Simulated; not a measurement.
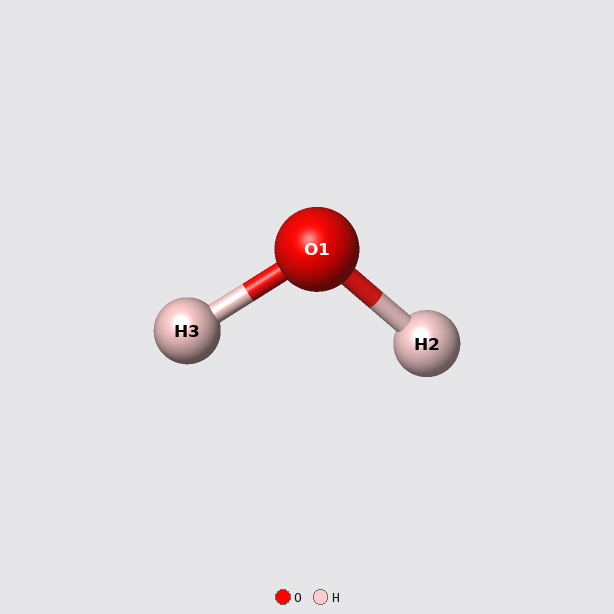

The computed structure is the end point of a PBE0-D4/def2-TZVP optimisation.

Give these bond angles: H2–O1–H3.

```tsv
angle	degrees
H2–O1–H3	105.1
```

Cost: the PBE0-D4/def2-TZVP relaxation behind this (3 atoms in its input) took 0.7 s (wall time) on 4 threads of Arm Neoverse V1. The host was shared, and the program was a development build.
